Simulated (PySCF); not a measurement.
**Single-point calculation, with input and output: CuF (charge +1)**

System: CuF, charge +1, multiplicity 2.
Method: TPSSh/aug-pc-2, UKS (PySCF 2.14.0).

The geometry is that of the parent species in another charge or spin state. The geometry comes from this level: PBE0-D4/def2-TZVP.

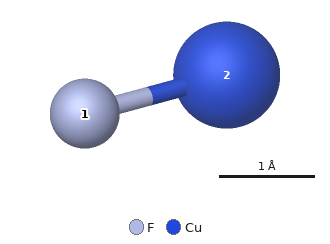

*The structure as given in the input (ball-and-stick view, seen at a tilt; atoms are numbered from 1 in the order of the input). Sticks mark near contacts.*

Bond lengths as drawn: Cu–F 1.76 Å.

### Key numbers

```tsv
quantity	value
outcome	converged
total energy	−1740.067324 hartree
basis functions	127
⟨S²⟩	0.754
hardware	1 thread of Arm Neoverse V2, 24 GiB of memory available, shared host
wall time	54 s
peak memory	0.72 GiB
```

### Notes

Also noted for this run: dipole of an ion depends on the origin.

### The input (job.py)
```python
from pyscf import gto, dft

molecule = gto.M(
    atom=[
    ('F', (0.751010, -0.268940, 0.377080)),
    ('Cu', (-0.751010, 0.268940, -0.377080)),
],
    max_memory=1860,
    charge=1,
    spin=1,
    basis='aug-pc-2',
    verbose=3,
)

mf = dft.UKS(molecule)
mf.xc = 'tpssh'
mf.conv_tol = 1e-10
mf.grids.level = 4
mf.kernel()
if not mf.converged:
    mf = mf.newton().run(mf.mo_coeff, mf.mo_occ)

etot = mf.e_tot
print('E = %.10f Eh' % etot)
```

Run as:
```bash
OMP_NUM_THREADS=1 python job.py
```

### Output
```
WARN: HOMO -0.0216369068110686 >= LUMO -0.0216369068110679

WARN: HOMO -0.445782257864929 >= LUMO -0.445710494660697

converged SCF energy = -1740.06732354301  <S^2> = 0.75435319  2S+1 = 2.0043485
E = -1740.0673235430 Eh
```
